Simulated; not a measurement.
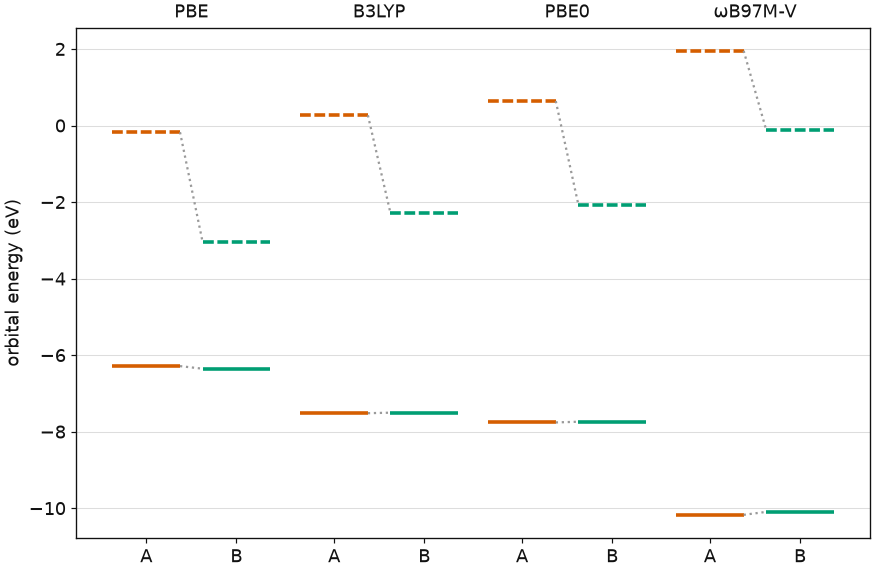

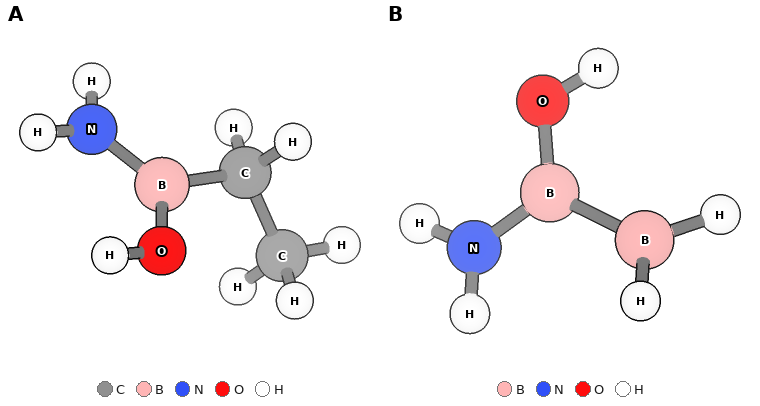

One change: A, C₂H₈BNO (SMILES CCB(N)O), becomes B, B₂NH₅O (SMILES BB(N)O). C₂H₅ on B is replaced by BH₂. HOMO (solid) and LUMO (dashed) computed in def2-TZVPP at PBE0-D4/def2-TZVP geometries, both minima by their frequencies, gas phase. Empty levels above zero depend strongly on the basis.

What does the change do to HOMO and LUMO?

PBE: the HOMO falls by 0.07 eV, the LUMO falls by 2.86 eV, and the separation goes from 6.11 to 3.32 eV. B3LYP: the HOMO hardly moves, the LUMO falls by 2.55 eV, and the separation goes from 7.79 to 5.22 eV. PBE0: the HOMO rises by 0.02 eV, the LUMO falls by 2.70 eV, and the separation goes from 8.40 to 5.68 eV. ωB97M-V: the HOMO rises by 0.08 eV, the LUMO falls by 2.07 eV, and the separation goes from 12.13 to 9.98 eV.

Do the functionals agree on the effect?

They agree on the larger shifts, and differ in sign only where the shift is under 0.1 eV; the HOMO shift lies between −0.07 and 0.08 eV and the LUMO shift between −2.86 and −2.07 eV, while the separations themselves differ by up to 6.7 eV between functionals.

Caveats: one conformer of each flexible molecule.
